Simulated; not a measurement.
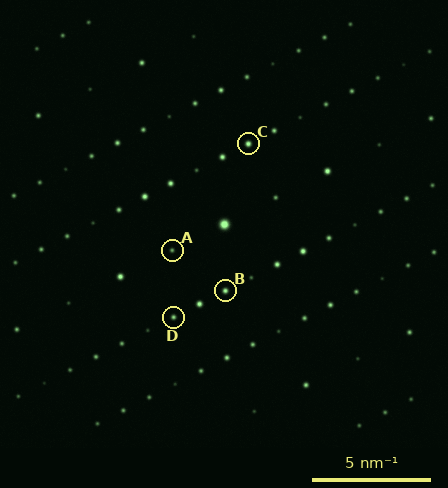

Computed electron diffraction pattern, 200 kV, single scattering only, B = 0.5 Å². The zone axis points towards the electron source and the pattern is seen from the source side.

Crystal: AcTe, space group P6_3/mmc (No. 194), a = 4.502 Å, c = 8.088 Å (hexagonal axes). Structure: coordinates from a relaxation at fixed volume with the program, DFT LDA, scalar-relativistic, plane waves, PAW; the starting structure was generated, so it need not be a known form of this composition.

Spot A is indexed 0 0 -2 and spot B 0 1 -1.

Give hkl for C, D.

C = −(1/2)A − B = 0 -1 2 (d = 2.807 Å). D = A + B = 0 1 -3 (d = 2.217 Å).

Find the zone axis.

The cross product of A and B is parallel to [100]; every spot obeys hu + kv + lw = 0.

What are the spacings of A and B and the angle between them?

d(A) = 4.044 Å, d(B) = 3.512 Å, and the angle is 64.3°.

Run time: the LDA fixed-volume relaxation behind this (4 atoms in its input) needed 39 s (wall time) on 4 threads (processor not recorded). The program was a development build.
